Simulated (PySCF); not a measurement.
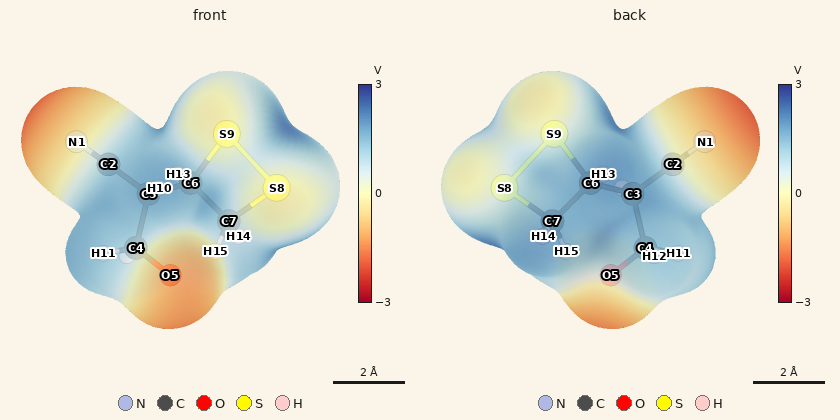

C₅H₆NOS₂ (doublet). The electrostatic potential painted on the density surface at 0.004 e/bohr³, seen from the front and from behind; red is negative and blue positive.

Geometry: GFN2-xTB.

Method: UKS B3LYP, pcH-1 on C H N O S, non-relativistic, mean-field spin-orbit, GIAO (PySCF 2.14.0, density-fitted response routines).

| atom | x (Å) | y (Å) | z (Å) |
| --- | --- | --- | --- |
| N | -0.7594 | 2.0411 | -2.4495 |
| C | -0.6334 | 1.4631 | -1.4711 |
| C | -0.4742 | 0.7011 | -0.2629 |
| C | -1.4684 | -0.5188 | -0.2238 |
| O | -1.4650 | -1.1064 | 0.9730 |
| C | 0.9594 | 0.1674 | -0.1334 |
| C | 1.0964 | -0.9375 | 0.9026 |
| S | 2.1458 | -0.1030 | 2.1018 |
| S | 2.0519 | 1.4107 | 0.6892 |
| H | -0.7146 | 1.3326 | 0.6003 |
| H | -2.4716 | -0.1027 | -0.4303 |
| H | -1.2189 | -1.2067 | -1.0567 |
| H | 1.3630 | -0.0906 | -1.1146 |
| H | 1.5369 | -1.8676 | 0.5515 |
| H | 0.0478 | -1.1747 | 1.3020 |

Q: Which sites attract a positive test charge, and which a negative one?

A: A positive charge is drawn to the negative regions and a negative charge to the positive ones. The most negative region (about −1.8 V) lies over N1, the most positive (about +2.3 V) over S8 and S9. N1 is a likely acceptor of a hydrogen bond.

Timing: the PySCF run behind this (15 atoms in its input) took 2.5 min of wall time on one thread of Arm Neoverse V1, with a peak memory of 1.1 GiB. The host was shared with other jobs.
